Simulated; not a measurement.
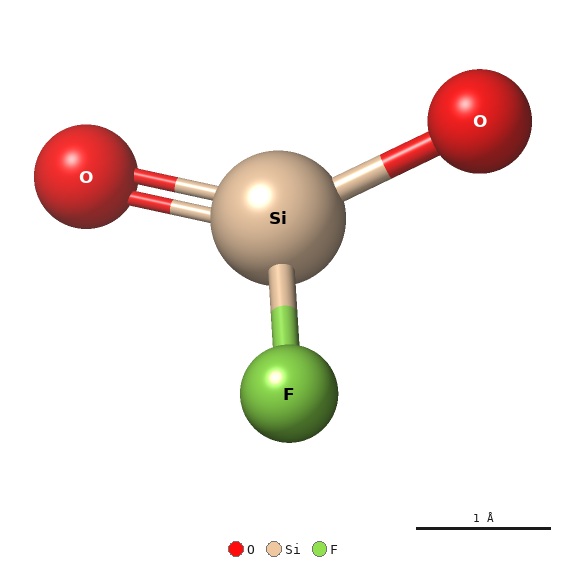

Starting geometry of the run.

The calculation was set up as follows.

```yaml
crystal:
  periodic: [false, false, false]
  atoms:
    - {symbol: O, position_ang: [0.906738, 0.792259, 1.168571]}
    - {symbol: Si, position_ang: [-0.018290, -0.154878, 0.129018]}
    - {symbol: O, position_ang: [-0.186727, -1.604907, -0.335606]}
    - {symbol: F, position_ang: [-0.624651, 0.913401, -0.953461]}
basis:
  gaussian: {orbitals: def2-SVP}
total_charge: -1
hamiltonian: {xc: {name: CAM-B3LYP}, dispersion: d4}
relax: {f_tol: 0.01, max_steps: 80, max_displacement: 0.2}
```

Command:

```sh
dft run in.yaml --threads 2 --pin off --events-out ev --progress --plain --max-ram 3481MiB
```

Result (its end):

```
583 factors; integrals over basis functions are off by at most 3.0e-4 eV
180 factors; integrals over basis functions are off by at most 1.7e-6 eV
mean field -14682.69321927 eV, -539.5790235214 hartree, gradient 2.4e-5 eV, S^2 0.000000; 1 other end points of the search recorded, 0 dependent functions left out
the calculation of the forces begins
reference -14682.69330204 eV, -539.5790265629 hartree; 20, 20 occupied and 40, 40 virtual orbitals, 583 factors
Total energy: -14682.76513303 eV, -539.5816663031 hartree
Atom 0 at     0.858801     0.691671     1.162857 Å, force    -0.003175    -0.004028    -0.005099 eV/Å
Atom 1 at     0.079004    -0.094296     0.086476 Å, force     0.001907     0.002212     0.004582 eV/Å
Atom 2 at    -0.187651    -1.574273    -0.263837 Å, force     0.000782     0.002775     0.000322 eV/Å
Atom 3 at    -0.673084     0.922772    -0.976975 Å, force     0.000486    -0.000959     0.000194 eV/Å
Dipole moment:    -0.188675     0.255123    -0.267035 e Å
```

The run converged.

Run time: the calculation behind this (4 atoms in its input) took 11 s of wall time on 2 threads of Intel Xeon at 2.5 GHz. The host was shared, so the time is rough. The program was a development build.
